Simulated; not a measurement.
# N: the cost of one run

Method: DFT r2SCAN, scalar-relativistic, plane waves, PAW.

**1. Starting point**

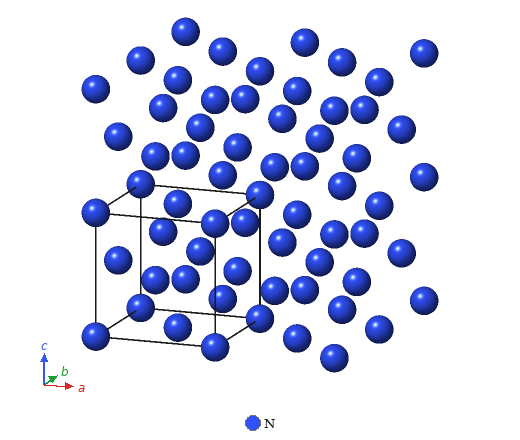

Start, viewed slightly off an axis; nitrogen blue. 2×2×2 cells are drawn. Atoms on the faces are drawn again on the opposite ones. The cell drawn here is the conventional one.

Coordinates:

```xyz
1
Lattice="0.0000 1.8088 1.8088 1.8088 0.0000 1.8088 1.8088 1.8088 0.0000" Properties=species:S:1:pos:R:3 pbc="T T T"
N     0.0000    0.0000    0.0000
```

This is candidate A: fcc type (Fm-3m, No. 225).

(A quick probe on a coarse mesh, which set the mesh and smearing, is not shown.)

**3. Rough relaxation on the coarse mesh (candidate A)**

input.yaml

```yaml
crystal:
  lattice:
    - [0.0, 1.8088323787, 1.8088323787]
    - [1.8088323787, 0.0, 1.8088323787]
    - [1.8088323787, 1.8088323787, 0.0]
  atoms:
    - { symbol: "N", position: [0.0, 0.0, 0.0] }
basis:
  ecutwfc: 500
kpoints:
  mp_grid: { grid: [8, 8, 8] }
hamiltonian:
  xc: r2scan
scf:
  occupations: { method: gaussian, width: 0.1 }
  lower_state_search: "off"
output:
  forces: true
  stress: true
  eigenvalues: true
relax:
  adjacent_minimum: "off"
  f_tol: 0.04
  max_steps: 70
  cell: { stress_tol: 0.4 }
```

Q: Estimate wall time and peak memory on 1 thread of an x86-64 CPU, shared host.

About 2 s, with a peak of 0.33 GiB.
